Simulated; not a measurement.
## Minibands of CdSe/CdS superlattices

Aim: gap, minibands and decay constants of CdSe/CdS superlattices of several periods. The crystals are CdSe zinc blende(001) and CdS zinc blende(001), on a common net of side 4.384 Å (+0.0 % and +4.4 % against typed lattice constants near PBE's). Layer spacings come from each crystal relaxed along the normal on that net, and the joins take bond lengths estimated from both crystals. The stacks are then relaxed. The first steps treat the bulk crystals alone. r2SCAN has lattice constants of its own, so the true strain differs.

Calculated with an electronic-structure code; r2SCAN DFT, plane waves, PAW files, in the first sound run; inputs show where later runs differ.

**1. Set-up**

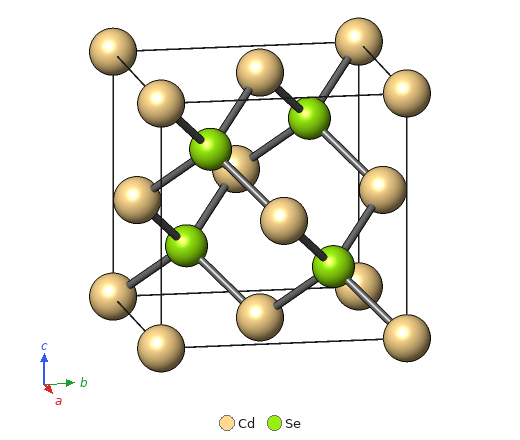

The cell as given, slightly off an axis (cadmium orange, selenium green). This picture shows the conventional cell, with its axes. Bonds to atoms that aren't drawn are left out. Some periodic images of atoms are drawn too.

**2. Relaxing along the normal, strain 0, crystal CdSe zinc blende(001)**

The crystal is held to the common net and relaxed along the normal.

input.yaml reads:

```yaml
crystal:
  lattice:
    - [4.384, 0.0, 0.0]
    - [0.0, 4.384, 0.0]
    - [0.0, 0.0, 6.2000614198]
  atoms:
    - { symbol: Cd, position: [0.0, 0.0, 0.0] }
    - { symbol: Se, position: [0.5, 0.0, 0.25] }
    - { symbol: Cd, position: [0.5, 0.5, 0.5] }
    - { symbol: Se, position: [0.0, 0.5, 0.75] }
kpoints:
  mp_grid: { grid: [6, 6, 4] }
scf:
  occupations: { method: fixed }
  max_iter: 120
hamiltonian:
  xc: r2scan
output: {}
relax:
  f_tol: 0.01
  max_steps: 40
  cell: { fix: [a, b, angles] }
```

Launch:

```sh
> dft run input.yaml --threads 4 --pin off --max-ram 10240MiB --backend cpu --events-out ev --progress --plain --runs-dir out
```

Numbers of over 12 decimals in the logs are rounded to 6 here.

Output:

```text
Engine: dft, aarch64-unknown-linux-gnu
Pseudopotentials: kind: paw
Pseudopotential: Cd, paw, valence charge 20, recommended cutoff 500 eV (meta_gga), Cd.paw
Pseudopotential: Se, paw, valence charge 16, recommended cutoff 500 eV (meta_gga), Se.paw
Functional definition: r2SCAN
  parameter k0 = 0.174
  parameter k1 = 0.065
  parameter a1 = 4.9479
  exchange = r2scan_x(k0 = k0, k1 = k1, a1 = a1)
  correlation = r2scan_c
Crystal: 4 atoms, lattice volume = 119.162 Å³
Basis set: ecut = 500 eV, 2983 PW (Γ), exchange–correlation on 128×128×192 points (64 copies of the dense FFT grid, shifted against one another)
Bands: 44, of which v1, the nominal top of the filled ones, is band 36 counted from 1 (35 counted from 0)
Symmetry: 16 space group operations
Space group: I-4m2 (ITA 119), of the structure as read, at distance tolerance 4.9e-5 Å
k-points: 30 of 144 (time reversal used)
Non-local potential: Cd, projectors of the file, l = 0: 3, l = 1: 2, l = 2: 2, l = 3: 1
Non-local potential: Se, projectors of the file, l = 0: 2, l = 1: 2, l = 2: 3, l = 3: 1
PAW form: soft (Blöchl's): semilocal exchange-correlation on the pseudo side does not see the compensation charge
PAW frozen core: Cd, regenerated for the run's functional (the file was generated under x = pbe(κ = 0.804, μ = 0.219515), c = pbe(β = 0.066725))
PAW frozen core: Se, regenerated for the run's functional (the file was generated under x = pbe(κ = 0.804, μ = 0.219515), c = pbe(β = 0.066725))
PAW one-centre angular grid: Cd, 590 points (default); XC on 160 Gauss nodes
PAW one-centre angular grid: Se, 590 points (default); XC on 160 Gauss nodes
Initial density: superposition of atomic densities (neutral atoms: chi_scale 0, normalization atom), corrected by the library's trained network
Initial wavefunctions: pseudopotential atomic-orbital guess
Functional: x = r2scan, c = r2scan; τ floored in thin density (d = 2e-4 eV/Å³)
SCF iter   1: F=—  HF=-27495.636095 eV  |F-HF|=—  |Δ(HF+E_count)|=         —  Δρ=5.11e-3  dr2=1.97e-2  dr2_τ=2.93e-2  ethr=1.77e-3  ⟨swp⟩=4.9  Hψ=4022  notcnv=0  defer=173
preconditioner: auto → Resta (q_TF=auto, 2.509 Å⁻¹)  ε∞=3.6  [insulator: Δε(μ)=0.975 eV  Ē_g=12.601 eV  n_scr=36 (ndim 8)  ℏωp=20.4 eV  f_vac=0.219  ε∞_Penn≈3.6]
SCF iter   2: F=—  HF=-27495.648970 eV  |F-HF|=—  |Δ(HF+E_count)|=   1.29e-2  Δρ=2.83e-3  dr2=5.07e-3  dr2_τ=9.87e-4  ethr=2.73e-5  ⟨swp⟩=2.2  Hψ=2471  notcnv=0  defer=179
SCF iter   3: F=—  HF=-27495.651075 eV  |F-HF|=—  |Δ(HF+E_count)|=   2.10e-3  Δρ=8.99e-4  dr2=8.15e-4  dr2_τ=6.14e-5  ethr=7.04e-6  ⟨swp⟩=2.4  Hψ=1749  notcnv=0  defer=150
automatic band count: iteration 3 solves 43 bands in place of 44: the levels show a gap, and the empty bands left out lie too high to hold charge; the band table lists the bands solved (type scf.n_extra_bands for more)
SCF iter   4: F=—  HF=-27495.651373 eV  |F-HF|=—  |Δ(HF+E_count)|=   2.99e-4  Δρ=1.87e-4  dr2=4.82e-5  dr2_τ=2.59e-6  ethr=1.13e-6  ⟨swp⟩=2.4  Hψ=2081  notcnv=0  defer=150
SCF iter   5: F=—  HF=-27495.651418 eV  |F-HF|=—  |Δ(HF+E_count)|=   4.45e-5  Δρ=6.68e-5  dr2=8.07e-6  dr2_τ=1.64e-7  ethr=6.69e-8  ⟨swp⟩=2.3  Hψ=1956  notcnv=0  defer=64
SCF iter   6: F=—  HF=-27495.651420 eV  |F-HF|=—  |Δ(HF+E_count)|=   1.89e-6  Δρ=1.88e-5  dr2=4.70e-7  dr2_τ=1.16e-8  ethr=1.12e-8  ⟨swp⟩=2.0  Hψ=1730  notcnv=0  defer=78
SCF iter   7: F=-27495.651420 eV  HF=-27495.651420 eV  |F-HF|=1.28e-8  |Δ(HF+E_count)|=   2.50e-7  Δρ=5.05e-6  dr2=2.86e-8  dr2_τ=1.28e-9  ethr=1.39e-10  ⟨swp⟩=4.0  Hψ=4596  notcnv=0
SCF 1 converged in 7 iterations: F = -27495.651420 eV  dr2 = 2.86e-8
  greatest PAW one-centre occupation: 1.001 electrons in one spin orbital (limit 2), on the Cd atom at site 2 (counted from 0), in its partial waves of l = 1
relax step   1: F+E_penalty+E_count = -27495.65141985 eV  Δ(F+E_penalty+E_count) = +0.000e0 eV  max|allowed force component| = 1.214e-17 eV/Å  Δτ_max = 0.0000 Å  P = -1.547 GPa  Ω = 119.162 Å³  fix = [a, b, alpha, beta, gamma]  reactions: a -1.542, b -1.542 GPa  (7 SCF iters, dr2 threshold 1.00e-7 eV, accepted)
Crystal: 4 atoms, lattice volume = 115.908 Å³
Basis set: ecut = 500 eV, 2933 PW (Γ), exchange–correlation on 128×128×192 points (64 copies of the dense FFT grid, shifted against one another)
Initial density: handed on by an earlier stage of this run
Initial wavefunctions: those handed on with the density
iter 1 solved again at ethr=5.35e-6 eV; its pass at ethr=3.10e-3 eV (dr2=3.85e-3 eV) is discarded
SCF iter   1: F=—  HF=-27495.582259 eV  |F-HF|=—  |Δ(HF+E_count)|=         —  Δρ=1.67e-3  dr2=3.88e-3  dr2_τ=6.74e-2  ethr=5.35e-6  ⟨swp⟩=2.3  Hψ=5783  notcnv=0  defer=88
automatic band count: iteration 1 solves 41 bands in place of 44: the levels show a gap, and the empty bands left out lie too high to hold charge; the band table lists the bands solved (type scf.n_extra_bands for more)
preconditioner: auto → Resta (q_TF=auto, 2.520 Å⁻¹)  ε∞=4.2  [insulator: Δε(μ)=0.918 eV  Ē_g=11.655 eV  n_scr=28 (ndim 8)  ℏωp=20.7 eV  f_vac=0.209  ε∞_Penn≈4.2]
SCF iter   2: F=—  HF=-27495.667458 eV  |F-HF|=—  |Δ(HF+E_count)|=   8.52e-2  Δρ=9.16e-4  dr2=1.02e-3  dr2_τ=9.29e-5  ethr=5.35e-6  ⟨swp⟩=3.0  Hψ=2494  notcnv=0  defer=90
SCF iter   3: F=—  HF=-27495.667505 eV  |F-HF|=—  |Δ(HF+E_count)|=   4.69e-5  Δρ=5.39e-4  dr2=3.69e-4  dr2_τ=1.68e-5  ethr=1.42e-6  ⟨swp⟩=2.6  Hψ=2251  notcnv=0  defer=90
SCF iter   4: F=—  HF=-27495.667622 eV  |F-HF|=—  |Δ(HF+E_count)|=   1.17e-4  Δρ=1.23e-4  dr2=2.65e-5  dr2_τ=1.22e-6  ethr=5.13e-7  ⟨swp⟩=2.0  Hψ=1796  notcnv=0  defer=90
SCF iter   5: F=—  HF=-27495.667632 eV  |F-HF|=—  |Δ(HF+E_count)|=   1.04e-5  Δρ=5.92e-5  dr2=3.01e-6  dr2_τ=1.99e-7  ethr=3.67e-8  ⟨swp⟩=2.0  Hψ=2040  notcnv=0  defer=90
SCF iter   6: F=—  HF=-27495.667635 eV  |F-HF|=—  |Δ(HF+E_count)|=   2.67e-6  Δρ=3.03e-5  dr2=7.12e-7  dr2_τ=1.66e-8  ethr=4.17e-9  ⟨swp⟩=2.0  Hψ=2040  notcnv=0  defer=90
SCF iter   7: F=-27495.667635 eV  HF=-27495.667635 eV  |F-HF|=1.53e-8  |Δ(HF+E_count)|=   1.18e-7  Δρ=1.01e-5  dr2=1.28e-7  dr2_τ=3.40e-9  ethr=5.56e-10  ⟨swp⟩=4.0  Hψ=4579  notcnv=0
SCF 2 converged in 7 iterations: F = -27495.667635 eV  dr2 = 1.28e-7
relax step   2: F+E_penalty+E_count = -27495.66763470 eV  Δ(F+E_penalty+E_count) = -1.621e-2 eV  max|allowed force component| = 6.852e-17 eV/Å  Δτ_max = 0.0000 Å  P = -0.248 GPa  Ω = 115.908 Å³  energy of the carried Pulay correction = +7.512e-4 eV  fix = [a, b, alpha, beta, gamma]  reactions: a -0.396, b -0.396 GPa  (7 SCF iters, dr2 threshold 4.00e-7 eV, accepted)
Basis set: ecut = 500 eV, 2933 PW (Γ), exchange–correlation on 128×128×180 points (64 copies of the dense FFT grid, shifted against one another)
Initial wavefunctions: pseudopotential atomic-orbital guess (no wavefunctions were taken with the density)
iter 1 solved again at ethr=4.52e-8 eV; its pass at ethr=3.10e-3 eV (dr2=3.25e-5 eV) is discarded
SCF iter   1: F=—  HF=-27495.666980 eV  |F-HF|=—  |Δ(HF+E_count)|=         —  Δρ=4.56e-5  dr2=4.14e-7  dr2_τ=4.44e-6  ethr=4.52e-8  ⟨swp⟩=3.0  Hψ=7136  notcnv=0  defer=179
preconditioner: auto → Resta (q_TF=auto, 2.520 Å⁻¹)  ε∞=3.7  [insulator: Δε(μ)=0.973 eV  Ē_g=12.679 eV  n_scr=28 (ndim 8)  ℏωp=20.7 eV  f_vac=0.210  ε∞_Penn≈3.7]
SCF iter   2: F=—  HF=-27495.666987 eV  |F-HF|=—  |Δ(HF+E_count)|=   6.73e-6  Δρ=2.38e-5  dr2=1.22e-7  dr2_τ=1.00e-7  ethr=5.75e-10  ⟨swp⟩=2.0  Hψ=1786  notcnv=0  defer=158
SCF iter   3: F=—  HF=-27495.666987 eV  |F-HF|=—  |Δ(HF+E_count)|=   1.97e-7  Δρ=1.34e-6  dr2=1.70e-9  dr2_τ=4.58e-10  ethr=1.69e-10  ⟨swp⟩=2.4  Hψ=1912  notcnv=0  defer=158
SCF iter   4: F=—  HF=-27495.666987 eV  |F-HF|=—  |Δ(HF+E_count)|=   1.66e-9  Δρ=4.98e-7  dr2=3.10e-10  dr2_τ=1.14e-11  ethr=2.36e-12  ⟨swp⟩=2.0  Hψ=2116  notcnv=0  defer=158
SCF iter   5: F=-27495.666987 eV  HF=-27495.666987 eV  |F-HF|=2.91e-11  |Δ(HF+E_count)|=  8.73e-11  Δρ=1.65e-7  dr2=2.67e-11  dr2_τ=8.99e-12  ethr=1.00e-12  ⟨swp⟩=2.9  Hψ=5148  notcnv=0
SCF 3 converged in 5 iterations: F = -27495.666987 eV  dr2 = 2.67e-11
relax step   3: F+E_penalty+E_count = -27495.66698689 eV  Δ(F+E_penalty+E_count) = +6.478e-4 eV  max|allowed force component| = 8.175e-17 eV/Å  Δτ_max = 0.0000 Å  P = -0.253 GPa  Ω = 115.908 Å³  fix = [a, b, alpha, beta, gamma]  reactions: a -0.399, b -0.399 GPa  stress off target by 3.78e-2 GPa on what of the cell is left free  SCF on the basis re-selected at this cell (its energy is not comparable with the rows above)  (5 SCF iters)
basis re-selected at this cell: Δ(F+E_penalty+E_count) = +6.478e-4 eV, ΔP = -0.005 GPa vs the last step (what re-selecting the basis moved, of the pressure what is left beyond the Pulay correction that the steps carried, after the strain that the cell walked since its last selection, with what the two solves' SCF thresholds leave and, on support functions, any second-order correction that the steps lacked; it is no measure of the basis error at this ecutwfc). The dense FFT grid was sized anew with the basis: this SCF ran on 32×32×45 points, the steps before it on 32×32×48, so part of this shift can come from that change (see relax.cell in the input reference). [rest of the remark cut]
SCF converged after 5 iterations
Free energy (F): -27495.666987 eV
Harris-Foulkes:  -27495.666987 eV  (|F-HF|=2.91e-11)
Internal energy: -27495.666987 eV  (E = F + TS)
E sigma→0 (E₀):  -27495.666987 eV
Fermi energy:    6.809625 eV
--- Per-component energies (eV) ---
  E_band       = -1881.220117
  E_kinetic    = 1248.011003
  E_local      = -12894.818714  (includes V_loc(G=0)·N_el)
  E_nonlocal   = -1121.288855
  E_hartree    = 6127.142641
  E_xc         = -532.957165
  E_vxc        = -702.879675  (∫ρ·V_xc dr)
  E_paw        = -12062.888925  (= ΣΔE_a)
  E_vpaw       = -709.572655  (= ΣTr[D̂ρ^β])
  E_aug_tail   = -0.000412  (compensation charges beyond the density's cutoff)
  E_vtau       = 45.043876  (kinetic-family band-sum trace: ∫τ·v_τ [+ j·A + Jᵃ·Aᵃ] dr)
  E_ewald      = -8254.207478
  E_core_change = -4.659082  (= ΣΔE_core)
  E_smearing   = -0.000000  (= −TS)
  E_closure    = 0.000000  (closes the sum)
  Σ components = -27495.666987   (vs F -27495.666987, Δ=0.00e0)
--- Forces (eV/Å), atoms counted from 1 ---
  atom   1  Cd    -0.00000000     0.00000000     0.00000000
  atom   2  Se     0.00000000    -0.00000000    -0.00000000
  atom   3  Cd    -0.00000000     0.00000000     0.00000000
  atom   4  Se     0.00000000    -0.00000000     0.00000000
  max |Σ_I F_I| component: 1.55e-16 eV/Å
--- Stress (GPa, compression-positive) ---
       -0.398637       0.000000       0.000000
        0.000000      -0.398637       0.000000
        0.000000       0.000000       0.037800
  P = ⅓ Tr σ = -0.2532 GPa (-2.532 kbar)
--- Relaxed structure (2 steps of the walk, 2 accepted, 1 SCFs on fresh bases) ---
  F+E_penalty+E_count = -27495.66698689 eV   max|allowed force component| = 8.175e-17 eV/Å   (the final SCF, on the basis selected at the relaxed cell)
  cell:  # Å, volume = 115.9077 Å³
    - [4.384, 0.0, 0]
    - [0.0, 4.384, 0]
    - [0, 0, 6.030750]
  atoms:
    - { symbol: Cd, position: [0, 0, 0] }
    - { symbol: Se, position: [0.5, 0, 0.250000] }
    - { symbol: Cd, position: [0.5, 0.5, 0.500000] }
    - { symbol: Se, position: [0, 0.5, 0.750000] }
```

It took 15 s on 4 threads of Arm Neoverse V2, shared host; peak memory 0.65 GiB; 59 s of CPU time.

The steps of the relaxation:

```tsv
step	energy less that of the first step (eV)	largest force component (eV/Å)	pressure (GPa)	volume (Å³)
1	0.0000	0.0000	-1.55	119.16
2	-0.0162	0.0000	-0.25	115.91
3*	-0.0156	0.0000	-0.25	115.91
```

Relaxation steps marked * repeat the geometry before them on a plane-wave basis chosen anew for their cell, so energy and pressure can jump there.

Forces are held to the 16 operations that the run works with; a distortion that breaks them can't arise in this run.

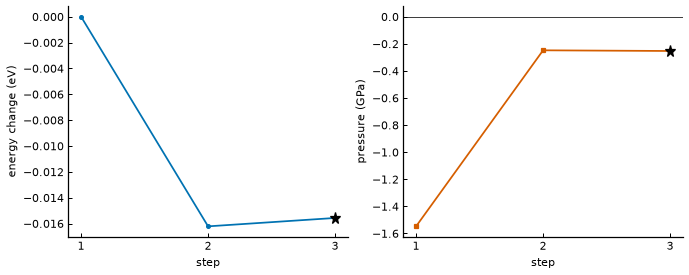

Energy and pressure along the relaxation. Stars mark steps on a basis chosen anew.

```tsv
cell as run	before	after	change
a (Å)	4.384	4.384	+0.0 %
b (Å)	4.384	4.384	+0.0 %
c (Å)	6.200	6.031	-2.7 %
volume (Å³/atom)	29.79	28.98	-2.7 %
```

Final coordinates:

```xyz
4
Lattice="4.3840 0.0000 0.0000 0.0000 4.3840 0.0000 0.0000 0.0000 6.0308" Properties=species:S:1:pos:R:3 pbc="T T T"
Cd    0.0000    0.0000    0.0000
Se    2.1920    0.0000    1.5077
Cd    2.1920    2.1920    3.0154
Se    0.0000    2.1920    4.5231
```

Numbers from this step:

```yaml
free_energy: -27495.6670 eV
fermi_energy: 6.810 eV
pressure: -0.2532 GPa
```

**3. Band edges, strain 0, crystal CdSe zinc blende(001)**

The band edges of this cell are searched, off the mesh as well.

input.yaml: that of step 2 with these lines changed.

```diff
@@ -4,3 +4,3 @@
     - [0.0, 4.384, 0.0]
-    - [0.0, 0.0, 6.2000614198]
+    - [0.0, 0.0, 6.0307500012]
   atoms:
@@ -12,2 +12,3 @@
   mp_grid: { grid: [6, 6, 4] }
+  band_path: { path: [VBM, CBM], npoints: 24 }
 scf:
@@ -17,6 +18,7 @@
   xc: r2scan
-output: {}
-relax:
-  f_tol: 0.01
-  max_steps: 40
-  cell: { fix: [a, b, angles] }
+output:
+  eigenvalues: true
+checkpoint:
+  write: CdSe.run
+  compress: false
+  write_wavefunctions: false
```

Output:

```text
[...]
Crystal: 4 atoms, lattice volume = 115.908 Å³
Basis set: ecut = 500 eV, 2933 PW (Γ), exchange–correlation on 128×128×180 points (64 copies of the dense FFT grid, shifted against one another)
Bands: 44, of which v1, the nominal top of the filled ones, is band 36 counted from 1 (35 counted from 0)
Symmetry: 16 space group operations
[...]
k-points: 30 of 144 (time reversal used)
[...]
SCF iter   1: F=—  HF=-27495.650185 eV  |F-HF|=—  |Δ(HF+E_count)|=         —  Δρ=5.18e-3  dr2=1.94e-2  dr2_τ=2.98e-2  ethr=1.77e-3  ⟨swp⟩=5.0  Hψ=4028  notcnv=0  defer=172
[...]
SCF iter   7: F=-27495.666987 eV  HF=-27495.666987 eV  |F-HF|=1.49e-8  |Δ(HF+E_count)|=   2.17e-7  Δρ=4.85e-6  dr2=2.56e-8  dr2_τ=1.04e-9  ethr=1.39e-10  ⟨swp⟩=9.2  Hψ=4928  notcnv=0
SCF 1 converged in 7 iterations: F = -27495.666987 eV  dr2 = 2.56e-8
[...]
NSCF: frozen V_eff on 40 k-points
[...]
SCF converged after 7 iterations
Free energy (F): -27495.666987 eV
[...]
Internal energy: -27495.666987 eV  (E = F + TS)
E sigma→0 (E₀):  -27495.666987 eV
Fermi energy:    6.809637 eV
[...]
--- Band table (eV; the first three rows and the last of 30) ---
  k-point 0: bands = [... 32 lower, 4.9064, 6.7279, 6.7279, 6.8096, 7.7823, 10.2190, 10.7338, 13.2409, ... 4 higher]
  k-point 1: bands = [... 32 lower, 5.1332, 5.6723, 6.4028, 6.4028, 9.0573, 10.4830, 10.8359, 12.4570, ... 4 higher]
  k-point 2: bands = [... 32 lower, 5.7223, 5.7223, 5.7223, 5.7223, 10.4231, 10.4231, 11.3327, 11.3327, ... 4 higher]
  k-point 29: bands = [... 32 lower, 4.6124, 4.6124, 4.6439, 4.6439, 12.2432, 12.2432, 12.3592, 12.3592, ... 4 higher]
```

Elapsed: 20 s, on 4 threads; peak memory 0.61 GiB; 76 s of CPU time.

Numbers from this step:

- gap on the k-mesh: 0.9727 eV
- gap on path: 0.9727 eV, by band count; negative where bands overlap
- edge places on path: 0, 0 1/A along the path

Levels at VBM (eV): -7.97, -7.91, -7.91, -7.80, -7.80, -7.74, -7.42, -3.89, -1.90, -1.90, -0.08, -0.08, 0.00, 0.97, 3.41, 3.92, 6.43, 6.44, 6.44.

The searched edges give 0.973 eV, as on the mesh.

[end of part 1 of 5]

[Logs are printed without paths, hosts, clocks, repeated set-up lines and the standing remarks that a program may print on its own settings, such as how far it seeks lower states.]

[Hosts, paths, dates, database ids (printed as entryN), source tags and the programs' standing remarks are cut or masked in the printed files.]
